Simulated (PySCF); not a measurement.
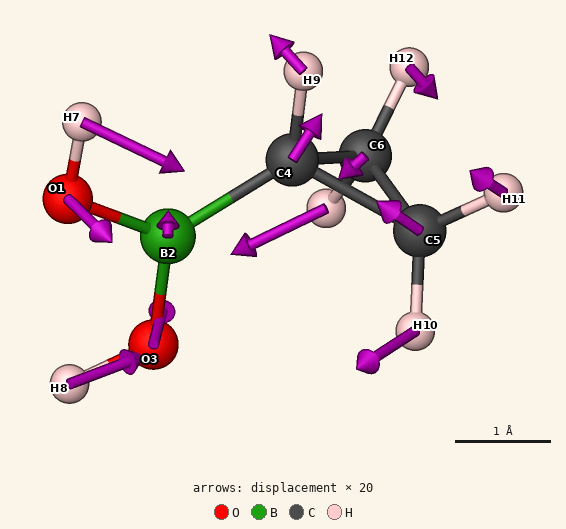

A relaxation of C$_{3}$H$_{7}$BO$_{2}$. The starting structure is drawn; purple arrows show the displacements, magnified 20 times. The two geometries are superimposed by the best rigid fit.

A ball-and-stick model, seen at a tilt.

The start comes from GFN2-xTB. Its atoms were then displaced at random by about 0.01 Å.

These are results of PBE0-D3(BJ)/def2-SVP geometry optimisation, gas phase in PySCF, not measurements. 

Question: What did the optimiser do to the structure, and how much energy did it gain?

Answer: Over 6 geometry steps the energy falls by 9.63 kJ/mol. The atom that moves furthest after the best rigid fit is an H atom (0.060 Å). Largest moves by element: H 0.060 Å, O 0.050 Å, C 0.033 Å, B 0.015 Å. Some distances before and after: C–H 1.058 → 1.093 Å, C–C 1.549 → 1.517 Å, H–O 0.987 → 0.963 Å, B–C 1.541 → 1.560 Å. Among the angles between lasting bonds that change: C–C–H 112.1° → 114.9°, B–O–H 115.3° → 112.7°, C–C–H 112.7° → 114.8°. The run took 34 s on 1 thread of Arm Neoverse V1 (shared host).
